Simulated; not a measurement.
# N₂ on a two-dimensional sheet of GaSb of the honeycomb type: a line through a two-coordinate scan, part 3 of 3

How does the energy of N₂ on a two-dimensional sheet of GaSb of the honeycomb type (2 atoms of substrate and one adsorbate in a 1 × 1 cell) vary with tilt of the N3-N4 axis from the surface normal, at height of N3 above the plane of Ga1 = 3.19 Å?

DFT PBE+D3(BJ), scalar-relativistic, plane waves, PAW. The steps go on from the part before.

### Step 9. The run at (90°, 3.19 Å)

The input, input.yaml:

```yaml
crystal:
  lattice:
    - [4.3491655207, 0.0, 0.0]
    - [-2.1745827604, 3.7664878262, 0.0]
    - [0.0, 0.0, 18.7051453226]
  atoms:
    - { symbol: Ga, position: [0.3333333333, 0.6666666667, 0.2515428371] }
    - { symbol: Sb, position: [0.6666666667, 0.3333333333, 0.2138449037] }
    - { symbol: "N", position: [0.3333333333, 0.6666666667, 0.4220841478] }
    - { symbol: "N", position: [0.590853999, 0.6666666667, 0.4220841478] }
basis:
  ecutwfc: 420
kpoints:
  mp_grid: { grid: [6, 6, 1] }
hamiltonian:
  xc: pbe
  pseudopotentials: { kind: paw, paw: { folder: soft_1 } }
  dispersion: d3bj
scf:
  occupations: { method: gaussian, width: 0.05 }
output:
  forces: true
  eigenvalues: true
efield:
  axis: 3
  dipole_correction: true
  ramp_width: 0.04
```

Command:

```sh
$ dft run input.yaml --threads 1 --pin off --max-ram 3072MiB --backend cpu --events-out ev --progress --plain --runs-dir out
```

Log:

```text
Warning: RAYON_NUM_THREADS=1 ignored (pool sized by the plan → 1); use --threads N
Engine: dft, aarch64-unknown-linux-gnu
Pseudopotentials: kind: paw
Pseudopotential: Ga, paw, valence charge 13, recommended cutoff 420 eV (normal), <dir>
Pseudopotential: Sb, paw, valence charge 15, recommended cutoff 420 eV (normal), <dir>
Pseudopotential: N, paw, valence charge 5, recommended cutoff 420 eV (normal), <dir>
Functional definition: PBE
  parameter kappa = 0.804
  parameter beta = 0.06672455060314922
  exchange = pbe_x(kappa = kappa, mu = beta*pi^2/3)
  correlation = pbe_c(beta = beta)
Crystal: 4 atoms, lattice volume = 306.410 Å³
Basis set: ecut = 420 eV, 6021 PW (Γ), exchange–correlation on 60×60×256 points (8 copies of the dense FFT grid, shifted against one another)
Bands: 23, of which v1, the nominal top of the filled ones, is band 19 counted from 1 (18 counted from 0)
Symmetry: 1 space group operations
Space group: P1 (ITA 1), of the structure as read, at distance tolerance 6.7e-5 Å
k-points: 20 of 36 (time reversal used)
Non-local potential: Ga, projectors of the file, l = 0: 2, l = 1: 2, l = 2: 3, l = 3: 1
Non-local potential: Sb, projectors of the file, l = 0: 2, l = 1: 2, l = 2: 2, l = 3: 1
Non-local potential: N, projectors of the file, l = 0: 2, l = 1: 2, l = 2: 1
PAW form: soft (Blöchl's): semilocal exchange-correlation on the pseudo side does not see the compensation charge
PAW one-centre angular grid: Ga, 590 points (default); XC on 64 Gauss nodes
PAW one-centre angular grid: Sb, 590 points (default); XC on 64 Gauss nodes
PAW one-centre angular grid: N, 110 points (default); XC on 64 Gauss nodes
Initial wavefunctions: pseudopotential atomic-orbital guess
Functional: x = pbe(κ = 0.804, μ = 0.2195149727645171), c = pbe(β = 0.06672455060314922)
SCF iter   1: F=—  HF=-11036.301016 eV  |F-HF|=—  |Δ(HF+E_count)|=         —  Δρ=3.58e-2  dr2=2.37e0  ethr=3.10e-3  p=-0.000 e·Å  D=-4.09e-7 V/Å  ΔV_dip=0.00 eV  dr2_dipole=1.96e-2  V_vac-E_F(+/−)=5.47/5.47 eV  ⟨swp⟩=7.3  Hψ=2484  notcnv=0
efield: sawtooth ramp at fractional position 0.7980 (placed from the atoms, in the widest stretch of the axis that holds none; the zero of the levels goes with the place), width 0.0400; the density the first Hamiltonian is built on has a dipole p = -0.000 e·Å; the dipole correction subtracts the counter field D = -4.09e-7 V/Å, which shifts the + side's vacuum level by +0.00 eV against the − side's; the planar-averaged density in the ramp window peaks in size at 2.8e-6 e/Å³
preconditioner: auto → Resta (q_TF=auto, 1.927 Å⁻¹)  ε∞=1.9  [insulator: Δε(μ)=0.915 eV  Ē_g=11.330 eV  σ=0.050 eV  W_gap=1.00  n_scr=40 (ndim 8)  ℏωp=10.8 eV  f_vac=0.607  D(μ)=0.00/eV (n_scr^D=0)  ε∞_Penn≈1.9  vacuum switching on, ρ_ref=9.3e-3 e/Å³]
SCF iter   2: F=—  HF=-11035.602235 eV  |F-HF|=—  |Δ(HF+E_count)|=   6.99e-1  Δρ=1.57e-2  dr2=3.83e-1  ethr=3.10e-3  p=0.077 e·Å  D=4.53e-2 V/Å  ΔV_dip=-0.85 eV  dr2_dipole=4.37e-3  V_vac-E_F(+/−)=4.48/5.32 eV  ⟨swp⟩=3.0  Hψ=1054  notcnv=0
SCF iter   3: F=—  HF=-11035.538384 eV  |F-HF|=—  |Δ(HF+E_count)|=   6.39e-2  Δρ=4.45e-3  dr2=1.53e-1  ethr=1.01e-3  p=0.016 e·Å  D=9.43e-3 V/Å  ΔV_dip=-0.18 eV  dr2_dipole=2.71e-2  V_vac-E_F(+/−)=4.39/4.57 eV  ⟨swp⟩=3.2  Hψ=899  notcnv=0
SCF iter   4: F=—  HF=-11035.503718 eV  |F-HF|=—  |Δ(HF+E_count)|=   3.47e-2  Δρ=1.70e-3  dr2=7.78e-3  ethr=4.03e-4  p=0.079 e·Å  D=4.67e-2 V/Å  ΔV_dip=-0.87 eV  dr2_dipole=5.47e-4  V_vac-E_F(+/−)=3.95/4.82 eV  ⟨swp⟩=3.6  Hψ=1031  notcnv=0
SCF iter   5: F=—  HF=-11035.503288 eV  |F-HF|=—  |Δ(HF+E_count)|=   4.30e-4  Δρ=3.90e-4  dr2=3.16e-4  ethr=2.05e-5  p=0.072 e·Å  D=4.27e-2 V/Å  ΔV_dip=-0.80 eV  dr2_dipole=2.16e-6  V_vac-E_F(+/−)=3.93/4.73 eV  ⟨swp⟩=2.0  Hψ=561  notcnv=0
SCF iter   6: F=—  HF=-11035.503366 eV  |F-HF|=—  |Δ(HF+E_count)|=   7.83e-5  Δρ=1.40e-4  dr2=4.64e-5  ethr=8.30e-7  p=0.074 e·Å  D=4.35e-2 V/Å  ΔV_dip=-0.81 eV  dr2_dipole=1.58e-7  V_vac-E_F(+/−)=3.91/4.72 eV  ⟨swp⟩=2.0  Hψ=720  notcnv=0
SCF iter   7: F=—  HF=-11035.503469 eV  |F-HF|=—  |Δ(HF+E_count)|=   1.03e-4  Δρ=7.67e-5  dr2=1.80e-5  ethr=1.22e-7  p=0.074 e·Å  D=4.36e-2 V/Å  ΔV_dip=-0.82 eV  dr2_dipole=1.08e-10  V_vac-E_F(+/−)=3.90/4.72 eV  ⟨swp⟩=2.0  Hψ=740  notcnv=0
SCF iter   8: F=—  HF=-11035.503470 eV  |F-HF|=—  |Δ(HF+E_count)|=   9.86e-7  Δρ=2.87e-5  dr2=2.72e-6  ethr=4.73e-8  p=0.074 e·Å  D=4.36e-2 V/Å  ΔV_dip=-0.81 eV  dr2_dipole=2.38e-9  V_vac-E_F(+/−)=3.90/4.72 eV  ⟨swp⟩=2.0  Hψ=721  notcnv=0
SCF iter   9: F=—  HF=-11035.503470 eV  |F-HF|=—  |Δ(HF+E_count)|=   1.44e-7  Δρ=8.35e-6  dr2=1.84e-7  ethr=7.16e-9  p=0.074 e·Å  D=4.36e-2 V/Å  ΔV_dip=-0.82 eV  dr2_dipole=9.78e-10  V_vac-E_F(+/−)=3.90/4.72 eV  ⟨swp⟩=2.0  Hψ=719  notcnv=0
SCF iter  10: F=-11035.503470 eV  HF=-11035.503470 eV  |F-HF|=1.18e-8  |Δ(HF+E_count)|=   3.23e-7  Δρ=2.47e-6  dr2=2.27e-8  ethr=2.63e-10  p=0.074 e·Å  D=4.36e-2 V/Å  ΔV_dip=-0.81 eV  dr2_dipole=2.11e-10  V_vac-E_F(+/−)=3.90/4.72 eV  ⟨swp⟩=6.7  Hψ=2130  notcnv=0
SCF 1 converged in 10 iterations: F = -11035.503470 eV  dr2 = 2.27e-8
SCF converged after 10 iterations
Free energy (F): -11035.503470 eV
Harris-Foulkes:  -11035.503470 eV  (|F-HF|=1.18e-8)
Internal energy: -11035.503470 eV  (E = F + TS)
E sigma→0 (E₀):  -11035.503470 eV
Fermi energy:    -1.370959 eV
Dipole field:    D = 0.043539 V/Å  (p = 0.073726 e·Å, saw-weighted, corrected)
Work function:   Φ+ = 3.9005 eV   Φ− = 4.7150 eV
Levels:          The Fermi level and band energies are counted from a zero that moves with the ramp; work functions are not
--- Per-component energies (eV) ---
  E_band       = -630.968630
  E_kinetic    = 518.037232
  E_local      = -16726.241229  (includes V_loc(G=0)·N_el)
  E_nonlocal   = 369.245671
  E_hartree    = 8147.416722
  E_xc         = -274.060195
  E_vxc        = -287.460309  (∫ρ·V_xc dr)
  E_paw        = -6788.806053  (= ΣΔE_a)
  E_vpaw       = -800.511495  (= ΣTr[D̂ρ^β])
  E_aug_tail   = 0.001556  (compensation charges beyond the density's cutoff)
  E_efield     = 0.001605  (sawtooth field / dipole correction)
  E_vefield    = 1.130411  (∫n·V_field dr)
  E_ewald      = 3719.327241
  E_disp       = -0.426021  (pairwise vdW)
  E_smearing   = -0.000000  (= −TS)
  E_closure    = 0.000000  (closes the sum)
  Σ components = -11035.503470   (vs F -11035.503470, Δ=0.00e0)
--- Forces (eV/Å), atoms counted from 1 ---
  atom   1  Ga    -0.04379909     0.00388134    -0.10815964
  atom   2  Sb     0.02089211    -0.00910608    -0.03662584
  atom   3  N      2.27209655     0.00684233     0.05432353
  atom   4  N     -2.24923653    -0.00161894     0.09051176
  max |Σ_I F_I| component: 4.98e-5 eV/Å
--- Band table (eV; the first three rows and the last of 20) ---
  k-point 0: bands = ["-29.8555", "-29.8547", "-29.8084", "-29.8069", "-29.8062", "-25.2551", "-16.4160", "-16.3576", "-16.3560", "-16.2875", "-16.2860", "-11.7771", "-10.7238", "-8.9332", "-8.6809", "-8.0072", "-4.2468", "-1.8405", "-1.8356", "-0.9067", "0.4430", "0.6342", "1.6370"]
  k-point 1: bands = ["-29.8554", "-29.8540", "-29.8079", "-29.8070", "-29.8061", "-25.2524", "-16.4113", "-16.3608", "-16.3570", "-16.2893", "-16.2821", "-11.5317", "-10.7406", "-8.9215", "-8.7663", "-7.9466", "-4.7409", "-3.1334", "-2.2834", "0.2921", "0.5591", "0.7089", "1.6528"]
  k-point 2: bands = ["-29.8559", "-29.8519", "-29.8078", "-29.8071", "-29.8055", "-25.2470", "-16.4013", "-16.3691", "-16.3579", "-16.2946", "-16.2726", "-10.8689", "-10.7724", "-8.9081", "-8.9000", "-7.8657", "-6.5112", "-2.9220", "-2.8566", "-0.0981", "0.6383", "0.8018", "1.0718"]
  k-point 19: bands = ["-29.8558", "-29.8513", "-29.8086", "-29.8064", "-29.8050", "-25.2418", "-16.3947", "-16.3741", "-16.3586", "-16.2984", "-16.2673", "-11.1930", "-10.3083", "-8.9012", "-8.7680", "-7.5628", "-7.1720", "-3.1738", "-2.4449", "-0.4932", "0.1174", "0.2313", "0.6174"]
```

Run time: 18 s. Hardware: 1 thread of Arm Neoverse V1, shared host; peak memory 0.47 GiB.

This gives gap on the mesh 0.93 eV; ionisation potential 4.37 eV (top face), 5.18 eV (bottom face); electron affinity 3.44 eV (top face), 4.25 eV (bottom face); dipole along +c 0.074 e·Å per cell.

### Step 10. Results

The summary covers parts 1 to 3.

| tilt of the N3-N4 axis from the surface normal (°) | step | energy (eV) | slope (eV per °) | band gap on the k-mesh (eV) | dipole moment (e·Å) |
| --- | --- | --- | --- | --- | --- |
| 0 | 3 | 0.018 | 0.000 | 0.935 | 0.069 |
| 15 | 4 | 0.015 | 0.000 | 0.934 | 0.068 |
| 30 | 5 | 0.007 | −0.001 | 0.932 | 0.065 |
| 45 | 7 | 0.00 | 0.000 | 0.928 | 0.063 |
| 60 | – | 0.0045 | 0.001 | 0.926 | 0.064 |
| 75 | 8 | 0.026 | 0.002 | 0.927 | 0.068 |
| 90 | 9 | 0.05 | 0.002 | 0.929 | 0.074 |

Energies count from the lowest point of the line. Rows without a step come from runs not printed here or follow by symmetry. Slopes come from the forces (and the stress, where the cell changes), not from differences of energies.

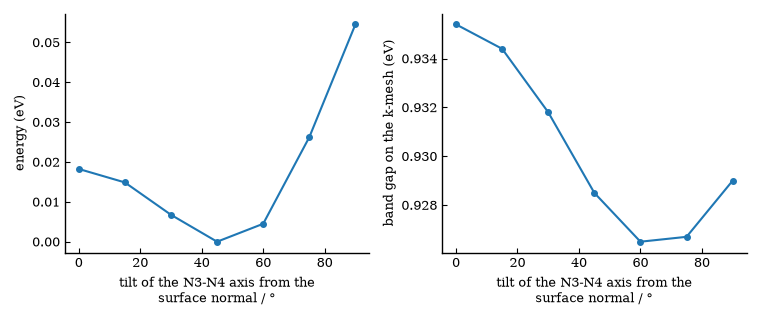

Energy and band gap on the k-mesh along the line.

```
                                                                                                                                 run       outcome
step 6, run with occupations.method fermi_dirac, occupations.width 0.025, lower_state_search full, ecutwfc left out (against step 5)  0.0 meV/atom
```

The lowest point of the line is at 45°. A fit to energies and slopes at the lowest point and its two neighbours puts the minimum at 48.5°, with a curvature of about 6.3e−05 eV per °². The highest point computed, at 90°, lies 0.05 eV above the lowest. This is one cut through a surface in two coordinates; it holds the lowest point sampled, which need not be a minimum. These runs have no spin-orbit coupling; with Sb it would split and shift bands.

These are semilocal Kohn-Sham gaps, which aren't the measured quantity. Such gaps usually fall short of the measured ones; spin-orbit coupling, left out here, narrows gaps with Sb, so the two errors partly cancel.
